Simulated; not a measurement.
# FeCo/AlN/Ag, plane by plane

A film of AlN between FeCo and Ag, with empty space beyond the electrodes. The picture shows the structure after relaxing the atoms with PBE.

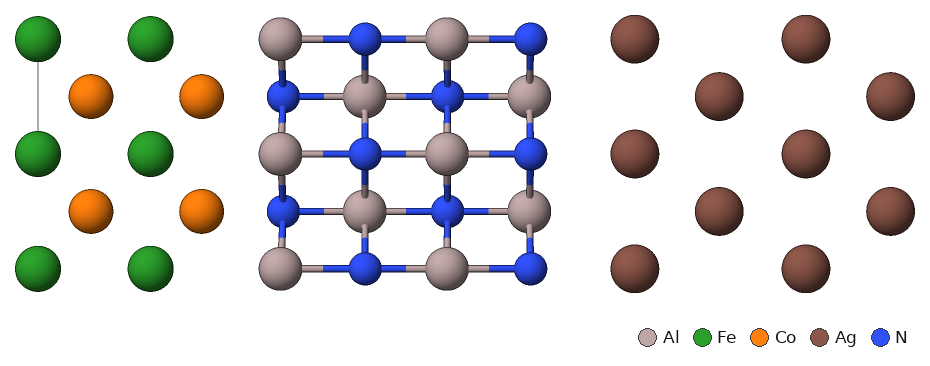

AlN has the rock-salt structure here. Left to right the picture shows four planes of FeCo, four planes that hold Al and N, and four planes of Ag. From its first to its last plane the AlN film measures 6.17 Å. Next to it the electrodes' nearest planes stand 2.00 Å away on the left and 2.61 Å on the right. To share one net in the plane, the materials are stretched (+) or compressed (−) along the interface: FeCo by +0.7 %, AlN by −0.7 % and Ag by −2.6 %.

| plane | atoms | distance to the next (Å) |
| --- | --- | --- |
| 1 | 1 Fe | 1.32 |
| 2 | 1 Co | 1.49 |
| 3 | 1 Fe | 1.27 |
| 4 | 1 Co | 2.00 |
| 5 | 1 N and 1 Al | 2.07 |
| 6 | 1 N and 1 Al | 2.05 |
| 7 | 1 N and 1 Al | 2.06 |
| 8 | 1 N and 1 Al | 2.61 |
| 9 | 1 Ag | 2.10 |
| 10 | 1 Ag | 2.16 |
| 11 | 1 Ag | 2.11 |
| 12 | 1 Ag |  |

The run (relaxation of atoms, PBE, spin-polarised, Al2FeCoAg2N2, 16 atoms, k-mesh 8×8×1, cutoff 420 eV) took 4.4 min on 4 threads of Arm Neoverse V1, shared host.
